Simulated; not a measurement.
# Single-point calculation, with input and output: DySb

- system: DySb (4 atoms in the cell)
- method: DFT LDA+U, scalar-relativistic, plane waves, PAW, Ueff = 4 eV on Dy f

The run did not end well. It belongs to a series of runs on one base structure; here: anisotropy by the force theorem. Figures and captions count atoms from 1; the log counts them from 0 in places.

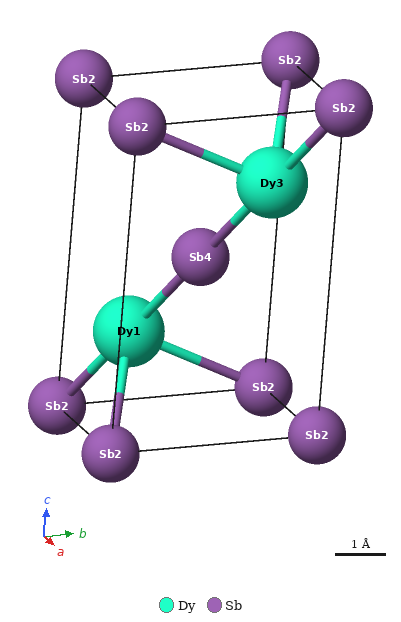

The structure as given in the input (ball-and-stick view of the reduced cell, seen slightly off an axis; atoms are numbered from 1 in the order of the input). An atom can appear more than once, as a periodic image.

The input
```yaml
crystal:
  lattice:
    - [0.0, 3.0764993679, 3.0764993679]
    - [3.0764993679, 0.0, 3.0764993679]
    - [6.1529987358, 6.1529987358, 0.0]
  atoms:
    - { symbol: Dy, position: [0.5, 0.5, 0.25], spin: 5.46 }
    - { symbol: Sb, position: [0.0, 0.0, 0.0] }
    - { symbol: Dy, position: [0.5, 0.5, 0.75], spin: -5.46 }
    - { symbol: Sb, position: [0.0, 0.0, 0.5] }
basis:
  ecutwfc: 420
  ecutrho_ratio: 4
kpoints:
  mp_grid: { grid: [8, 8, 8] }
hamiltonian:
  xc: lda
  hubbard: { sites: [{ species: Dy, l: f, u_eff: 4.0 }] }
scf:
  occupations: { method: gaussian, width: 0.05 }
  lower_state_search: "off"
output:
  forces: true
  stress: true
  eigenvalues: true
  populations: true
  hubbard: { sites: [{ species: Dy, l: f }] }
  eigenstates:
    nscf_kmesh: { grid: [8, 8, 8] }
    top_band: c74
    magnetocrystalline_anisotropy: {}
magnetization:
  spin_polarized: true
checkpoint:
  read: start.run
  write: ck
  compress: false
  write_wavefunctions: false
  write_every: 100000
```

Launch command:
```bash
dft run input.yaml --threads 4 --pin off --max-ram 9216MiB --backend cpu --events-out ev --progress --plain --runs-dir out
```

What the program printed
```
Warning: checkpoint.read: spin seed differs: saved db46e06461ac…, current f8c80c1bb598…; the loaded state replaces the seed-built initial guess (but the starting_ns of a DFT+U solve that opens without the state's occupation matrices), so the run may converge into the producing seed's basin, or, where the symmetry group that follows from this deck's starting moments and starting_ns does not hold the saved magnetisation, lose that magnetisation at its first build. Where atoms have moved since the state was saved, this difference can also decide whether moments are moved with them. A self-consistent run of this deck without the state starts from its starting moments and, under a DFT+U term, its starting_ns
checkpoint.read: the saved state is not known to keep all of this run's symmetry; the run is made under 4 of its 12 symmetry operations, on 150 k-points of its mesh in the place of 65
Dy: projections on atomic orbitals take those of the free atom [Kr 4d10] 4f10 5s2 5p6 5d0 6s2, of charge +0.00 (hamiltonian.pseudopotentials.projection_atoms); the dataset's partial waves leave at most 3.1e-4 of an orbital's norm unspanned inside its sphere
Sb: projections on atomic orbitals take those of the free atom [Kr] 4d10 5s2 5p3, of charge +0.00 (hamiltonian.pseudopotentials.projection_atoms); the dataset's partial waves leave at most 3.6e-6 of an orbital's norm unspanned inside its sphere
Engine: dft, aarch64-unknown-linux-gnu
Pseudopotentials: kind: paw
Pseudopotential: Dy, paw, valence charge 20, recommended cutoff 420 eV (normal), Dy.paw
Pseudopotential: Sb, paw, valence charge 15, recommended cutoff 420 eV (normal), Sb.paw
Functional definition: SPW92
  exchange = slater_x
  correlation = pw_c
Crystal: 4 atoms, lattice volume = 116.474 Å³
Basis set: ecut = 420 eV, 2297 PW (Γ)
Bands: 49, of which v1, the nominal top of the filled ones, is band 35 counted from 1 (34 counted from 0)
Symmetry: 4 space group operations
k-points: 150 of 512
Non-local potential: Dy, projectors of the file, l = 0: 3, l = 1: 2, l = 2: 2, l = 3: 3
Non-local potential: Sb, projectors of the file, l = 0: 2, l = 1: 2, l = 2: 2, l = 3: 2
PAW form: soft (Blöchl's): semilocal exchange-correlation on the pseudo side does not see the compensation charge
PAW frozen core: Dy, regenerated for the run's functional, and the local potential with it (the file was generated under x = pbe(κ = 0.804, μ = 0.2195149727645171), c = pbe(β = 0.06672455060314922))
PAW frozen core: Sb, regenerated for the run's functional, and the local potential with it (the file was generated under x = pbe(κ = 0.804, μ = 0.2195149727645171), c = pbe(β = 0.06672455060314922))
PAW one-centre angular grid: Dy, 590 points (default); XC on 64 Gauss nodes
PAW one-centre angular grid: Sb, 590 points (default); XC on 64 Gauss nodes
Initial density: read from a saved state, or passed on in memory by an earlier SCF of this step, an earlier step, the calling program or the single point that the run made first
Stability of the state it starts from, as read at its close in the collinear treatment: not read negative (Ritz values of 1 − χ₀K, real part plus size of imaginary part, from 0.0033 to 0.0042, by its mixing steps under the symmetry group of the SCF that read it); nothing settles its magnetic order
Starting moments: Σ|m| = 10.92 μB on 2 of 4 sites; this step starts from the density that it was given
Initial wavefunctions: pseudopotential atomic-orbital guess
Functional: x = slater, c = lda
iter 1 solved again at ethr=2.64e-7 eV; its pass at ethr=3.10e-3 eV (dr2=1.85e-4 eV) is discarded
SCF iter   1: F=—  HF=-33455.512715 eV  |F-HF|=—  |Δ(HF+E_count)|=         —  Δρ=2.57e-4 (↑8.51e-5 ↓2.57e-4)  dr2=8.59e-5  dr2_m=2.02e-5  M=-0.009 μB ∫|m|=10.093 μB  β_m=0.30  ethr=2.64e-7  ⟨swp⟩=4.2  Hψ=95492  notcnv=0
preconditioner: auto → Kerker (q_TF=auto, 2.506 Å⁻¹)  [metal: Δε(μ)=0.025 eV  Ē_g=17.485 eV  σ=0.050 eV  W_gap=0.27  n_scr=28 (ndim 8)  ℏωp=28.0 eV  f_vac=0.000  D(μ)=0.67/eV (n_scr^D=2)]
spin=Collinear: Kerker preconditioning applied to the charge; magnetization (m = ρ↑ − ρ↓) channel mixes plain (no charge-response kernel on spin).
SCF iter   2: F=—  HF=-33455.512714 eV  |F-HF|=—  |Δ(HF+E_count)|=   8.27e-7  Δρ=7.50e-5 (↑5.14e-5 ↓7.50e-5)  dr2=8.35e-6  dr2_m=2.72e-6  M=-0.008 μB ∫|m|=10.094 μB  β_m=0.34  ethr=1.23e-7  ⟨swp⟩=2.0  Hψ=16188  notcnv=0
SCF iter   3: F=—  HF=-33455.512717 eV  |F-HF|=—  |Δ(HF+E_count)|=   2.45e-6  Δρ=9.90e-5 (↑3.90e-5 ↓9.90e-5)  dr2=1.46e-5  dr2_m=3.23e-6  M=-0.009 μB ∫|m|=10.094 μB  β_m=0.24  ethr=1.19e-8  ⟨swp⟩=2.0  Hψ=18774  notcnv=0
SCF iter   4: F=—  HF=-33455.512719 eV  |F-HF|=—  |Δ(HF+E_count)|=   2.90e-6  Δρ=2.24e-5 (↑2.24e-5 ↓2.07e-5)  dr2=1.66e-6  dr2_m=1.87e-7  M=-0.009 μB ∫|m|=10.094 μB  β_m=0.34  ethr=1.19e-8  ⟨swp⟩=2.0  Hψ=21029  notcnv=0
SCF iter   5: F=—  HF=-33455.512720 eV  |F-HF|=—  |Δ(HF+E_count)|=   9.77e-7  Δρ=1.75e-5 (↑1.55e-5 ↓1.75e-5)  dr2=4.77e-7  dr2_m=1.67e-7  M=-0.009 μB ∫|m|=10.094 μB  β_m=0.67  ethr=2.38e-9  ⟨swp⟩=2.0  Hψ=20647  notcnv=0
SCF iter   6: F=—  HF=-33455.512722 eV  |F-HF|=—  |Δ(HF+E_count)|=   1.41e-6  Δρ=1.31e-5 (↑5.54e-6 ↓1.31e-5)  dr2=3.24e-7  dr2_m=3.51e-8  M=-0.009 μB ∫|m|=10.094 μB  β_m=0.84  ethr=6.82e-10  ⟨swp⟩=2.0  Hψ=25195  notcnv=0
SCF iter   7: F=—  HF=-33455.512723 eV  |F-HF|=—  |Δ(HF+E_count)|=   7.86e-7  Δρ=1.16e-5 (↑1.16e-5 ↓1.15e-5)  dr2=3.27e-7  dr2_m=6.68e-8  M=-0.009 μB ∫|m|=10.094 μB  β_m=0.92  ethr=4.63e-10  ⟨swp⟩=2.0  Hψ=24992  notcnv=0
SCF iter   8: F=—  HF=-33455.512724 eV  |F-HF|=—  |Δ(HF+E_count)|=   8.85e-7  Δρ=2.28e-5 (↑1.39e-5 ↓2.28e-5)  dr2=1.20e-6  dr2_m=1.25e-7  M=-0.009 μB ∫|m|=10.094 μB  β_m=0.41  ethr=4.63e-10  ⟨swp⟩=2.0  Hψ=23474  notcnv=0  recentre
SCF iter   9: F=—  HF=-33455.512723 eV  |F-HF|=—  |Δ(HF+E_count)|=   1.39e-7  Δρ=3.81e-6 (↑3.81e-6 ↓3.37e-6)  dr2=2.83e-8  dr2_m=6.37e-9  M=-0.009 μB ∫|m|=10.094 μB  β_m=0.45  ethr=1.43e-10  ⟨swp⟩=3.8  Hψ=60942  notcnv=0
SCF iter  10: F=—  HF=-33455.512724 eV  |F-HF|=—  |Δ(HF+E_count)|=   6.84e-7  Δρ=3.93e-6 (↑3.93e-6 ↓1.78e-6)  dr2=1.46e-8  dr2_m=4.32e-9  M=-0.009 μB ∫|m|=10.094 μB  β_m=0.99  ethr=4.04e-11  ⟨swp⟩=5.7  Hψ=57383  notcnv=0
SCF iter  11: F=-33455.512725 eV  HF=-33455.512725 eV  |F-HF|=5.10e-8  |Δ(HF+E_count)|=   9.45e-7  Δρ=2.53e-6 (↑2.53e-6 ↓1.73e-6)  dr2=4.86e-9  dr2_m=2.26e-9  M=-0.009 μB ∫|m|=10.094 μB  ethr=2.09e-11  ⟨swp⟩=6.0  Hψ=64398  notcnv=0
SCF 1 converged in 11 iterations: F = -33455.512725 eV  dr2 = 4.86e-9
  greatest PAW one-centre occupation: 1.000 electrons in one spin orbital (limit 2), on the Dy atom at site 2 (counted from 0), in its partial waves of l = 0
```

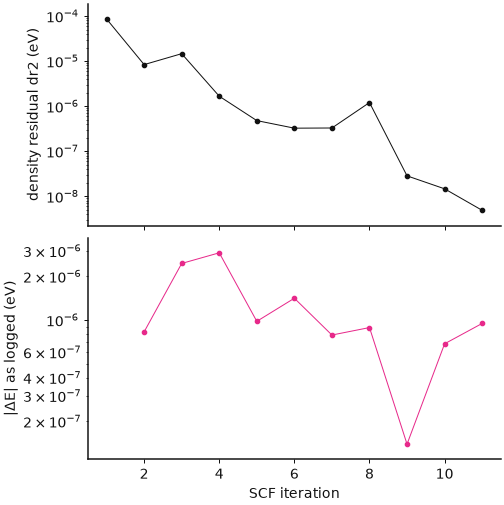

Convergence of the self-consistent field: density residual dr2 and size of the energy change against the SCF iteration. The residual comes down, with one marked jump up, by a factor of about 4, at step 8. The field converged; the run failed or was cut off later.

```
NSCF: frozen V_eff on 150 k-points
Magnetocrystalline anisotropy: 0 of 150 k-points coupled
SCF converged after 11 iterations
Magnetization: -0.0089 μB (34.9955 up, 35.0045 down)
Absolute magnetization: 10.0912 μB (∫|ρ↑−ρ↓|, with the PAW one-centre terms)
Spin contamination: 4.9961 ħ² per cell (⟨S²⟩ above its minimum at these occupations)
Per-site moments (μB) at R_I (Å): [(4.960002551205872, 1.26905598925875), (-0.0013447377392229373, 1.2690559892587499), (-4.9630803220636075, 1.2690559892587499), (-0.0013447377392230475, 1.26905598925875)]
Free energy (F): -33455.512725 eV
Harris-Foulkes:  -33455.512725 eV  (|F-HF|=5.10e-8)
Internal energy: -33455.511892 eV  (E = F + TS)
E sigma→0 (E₀):  -33455.512308 eV
Entropy (-TS):   -0.000833 eV (-0.208 meV/atom)
Fermi energy:    11.258755 eV
--- Per-component energies (eV) ---
  E_band       = -402.029966
  E_kinetic    = 1167.672567
  E_local      = -10026.980678  (includes V_loc(G=0)·N_el)
  E_nonlocal   = 2258.354771
  E_hartree    = 4248.650987
  E_xc         = -647.092573
  E_vxc        = -625.268500  (∫ρ·V_xc dr)
  E_hubbard    = 0.590860  (on-site DFT+U / exact-exchange correction)
  E_vhub       = -35.199917  (the Hubbard potential's part of the band-sum identity)
  E_paw        = -22224.697320  (= ΣΔE_a)
  E_vpaw       = -1637.906471  (= ΣTr[D̂ρ^β])
  E_aug_tail   = -0.000010  (compensation charges beyond the density's cutoff)
  E_ewald      = -8236.277183
  E_core_change = 4.266688  (= ΣΔE_core)
  E_smearing   = -0.000833  (= −TS)
  E_closure    = 0.000000  (closes the sum)
  Σ components = -33455.512725   (vs F -33455.512725, Δ=0.00e0)
--- Forces (eV/Å), atoms counted from 1 ---
  atom   1  Dy     0.00000000     0.00000000     0.00000000
  atom   2  Sb     0.00713378    -0.00246007    -0.00713378
  atom   3  Dy     0.00000000     0.00000000     0.00000000
  atom   4  Sb    -0.00713378     0.00246007     0.00713378
  max |Σ_I F_I| component: 8.67e-19 eV/Å
--- Stress (GPa, compression-positive) ---
       -3.194770       0.035167       0.024233
        0.035133      -3.261620      -0.035133
        0.024233      -0.035167      -3.194770
  P = ⅓ Tr σ = -3.2171 GPa (-32.171 kbar)
--- Band table (eV; the first three rows and the last of 300) ---
  k-point 0 ↑: bands = ["-36.7966", "-34.7400", "-16.5528", "-16.5496", "-16.5424", "-16.5392", "-16.5070", "-16.5053", "-16.5047", "-16.5040", "-16.5028", "-16.5007", "-12.4618", "-12.4407", "-12.3757", "-10.9867", "-10.9200", "-10.8614", "1.3440", "2.8594", "3.8118", "3.8580", "3.9089", "4.0740", "4.1426", "4.8335", "4.8410", "7.0387", "7.6430", "7.6742", "9.5414", "9.5631", "11.1748", "11.3893", "11.7639", "12.1133", "12.1408", "12.3710", "12.5345", "12.5450", "12.5574", "12.5761", "12.5829", "13.2747", "13.3035", "14.6176", "14.6471", "14.7529", "15.0370"]
  k-point 1 ↑: bands = ["-36.7966", "-34.7400", "-16.5524", "-16.5492", "-16.5428", "-16.5395", "-16.5069", "-16.5053", "-16.5047", "-16.5039", "-16.5030", "-16.5008", "-12.4617", "-12.4407", "-12.3756", "-10.9872", "-10.9200", "-10.8614", "1.3882", "2.7803", "3.8108", "3.8580", "3.8982", "4.0739", "4.1401", "4.8333", "4.8408", "7.1782", "7.6473", "7.6863", "9.5915", "9.6113", "11.1454", "11.2969", "11.6956", "11.8565", "12.0491", "12.1187", "12.1464", "12.2208", "12.6857", "12.7065", "12.9079", "13.6975", "13.7301", "14.3303", "14.4926", "14.5198", "15.5073"]
  k-point 2 ↑: bands = ["-36.7966", "-34.7400", "-16.5513", "-16.5481", "-16.5438", "-16.5406", "-16.5066", "-16.5054", "-16.5046", "-16.5036", "-16.5033", "-16.5012", "-12.4613", "-12.4407", "-12.3752", "-10.9884", "-10.9200", "-10.8614", "1.5177", "2.5685", "3.8082", "3.8579", "3.8783", "4.0738", "4.1357", "4.8330", "4.8402", "7.4632", "7.6537", "7.8218", "9.7396", "9.7537", "10.7589", "11.0124", "11.1933", "11.6856", "11.7813", "11.8377", "12.1098", "12.1708", "12.8360", "12.8593", "13.0804", "13.9091", "14.1859", "14.2042", "14.4484", "14.4883", "16.2776"]
  k-point 149 ↓: bands = ["-36.8019", "-34.7316", "-16.5474", "-16.5456", "-16.5444", "-16.5424", "-16.5074", "-16.5072", "-16.5013", "-16.5010", "-16.4997", "-16.4996", "-12.5367", "-12.4779", "-12.3587", "-11.0137", "-10.9370", "-10.9048", "2.6689", "2.7240", "3.8016", "3.8262", "3.8772", "4.0536", "4.1179", "4.8394", "4.8573", "7.6824", "7.6938", "8.0169", "8.0742", "9.3339", "9.3551", "9.9954", "10.1297", "11.3617", "11.6905", "11.8443", "12.0164", "12.0987", "12.6788", "12.8269", "14.5668", "14.6563", "15.1241", "15.1617", "15.7489", "16.0536", "16.1587"]
Occupation matrices written to [file]
--- Löwdin populations: 4 sites ---
  site symbol       q [e]    m [muB]
     0     Dy     20.0197     4.9661
     1     Sb     14.9158    -0.0021
     2     Dy     20.0186    -4.9707
     3     Sb     14.9158    -0.0021
  spilling = 0.001856 (of n_electrons = 70.000000)
--- Occupation matrices: 2 shells (run DFT+U table (all-electron-ortho-atomic); ε = 2.00e-2, under-converged) ---
  Dy0 f_4F: site group Oh (m-3m); on the run's cell D3d (-3m)
  Dy0 f_4F up     Tr n = 6.9744  λ = 0.996 0.996 0.996 0.996 0.996 0.997 0.997  [7× z3 0.14 (T1u 0.43) T1u(0.43)/Eu(0.57)]
  Dy0 f_4F dn     Tr n = 2.1219  λ = 0.006 0.008 0.010 0.034 0.067 0.998 0.999  [3× z(x2-y2) 0.31 (T2u 0.90) T2u(0.90)/Eu(0.67) | y(3x2-y2) 0.56 (T1u 0.99) T1u(0.99)/A2u(0.63) | z3 0.45 (T1u 0.99) T1u(0.99)/Eu(0.65) | 2× xyz 0.45 (A2u 0.45) A2u(0.45)/Eu(0.49)]
  Dy2 f_4F: site group Oh (m-3m); on the run's cell D3d (-3m)
  Dy2 f_4F up     Tr n = 2.1201  λ = 0.007 0.007 0.010 0.036 0.064 0.998 0.999  [3× z(x2-y2) 0.32 (T2u 0.98) T2u(0.98)/Eu(0.66) | y(3x2-y2) 0.62 (T1u 1.00) T1u(1.00)/Eu(0.67) | z3 0.49 (T1u 0.98) T1u(0.98)/Eu(0.99) | 2× xyz 0.50 (A2u 0.50) A2u(0.50)/A2u(0.82)]
  Dy2 f_4F dn     Tr n = 6.9744  λ = 0.996 0.996 0.996 0.996 0.996 0.997 0.997  [7× z3 0.14 (T1u 0.43) T1u(0.43)/Eu(0.57)]
  Tr n, λ and their labels are of the run-group-symmetrised matrices; stabiliser: 4 of 48 elements of G0×{1,Θ} (closed), max defect 3.2e-15 at τ = 5.4e-3
Error: eigenstates: no magnetocrystalline anisotropy is made: a magnetisation across the run's, or on a Hubbard shell a current within its spins, of those that the spin–orbit coupling raises, lowers the energy: the state is no minimum against it. The table stands
```

File populations.tsv
```
# site	symbol	l	j	q_up	q_dn
# orbitals = lowdin
# n_electrons = 70.000000
# spilling = 0.001856
# projection_atom_Dy: [Kr 4d10] 4f10 5s2 5p6 5d0 6s2
# projection_atom_Sb: [Kr] 4d10 5s2 5p3
0	Dy	0_5S	-	0.973096	0.976422
0	Dy	0_6S	-	0.244371	0.230120
0	Dy	1_5P	-	2.991402	2.992524
0	Dy	2_5D	-	1.307772	1.188909
0	Dy	3_4F	-	6.976296	2.138824
1	Sb	0_5S	-	0.694416	0.694405
1	Sb	1_5P	-	1.767853	1.769989
1	Sb	2_4D	-	4.994587	4.994589
2	Dy	0_5S	-	0.976389	0.973066
2	Dy	0_6S	-	0.230340	0.244653
2	Dy	1_5P	-	2.992515	2.991416
2	Dy	2_5D	-	1.187718	1.309293
2	Dy	3_4F	-	2.137013	6.976230
3	Sb	0_5S	-	0.694416	0.694405
3	Sb	1_5P	-	1.767853	1.769989
3	Sb	2_4D	-	4.994587	4.994589
```

Outcome

```json
{"quantity": "outcome", "value": "ended with an error"}
{"quantity": "space group (tolerance 0.01 Å)", "value": "Fm-3m (225)"}
{"quantity": "electrons treated", "value": "70"}
{"quantity": "free energy", "value": "−33455.5127 eV"}
{"quantity": "Fermi energy", "value": "11.259 eV"}
{"quantity": "net moment of the cell", "value": "−0.01 μB"}
{"quantity": "integrated absolute moment", "value": "10.09 μB"}
{"quantity": "pressure", "value": "−3.22 GPa"}
{"quantity": "largest force (length of the vector)", "value": "0.010 eV/Å"}
{"quantity": "hardware", "value": "4 threads of Arm Neoverse V1, 24 GiB of memory available, shared host"}
{"quantity": "wall time", "value": "2.4 min (CPU time 9.1 min)"}
{"quantity": "peak memory", "value": "3.1 GiB"}
```

Diagnosis

The run ended with an error: “eigenstates: no magnetocrystalline anisotropy is made: a magnetisation across the run's, or on a Hubbard shell a current within its spins, of those that the spin–orbit coupling raises, lowers the energy: the state is no minimum against it. The table stands” The program warns: an analysis step after the SCF failed.
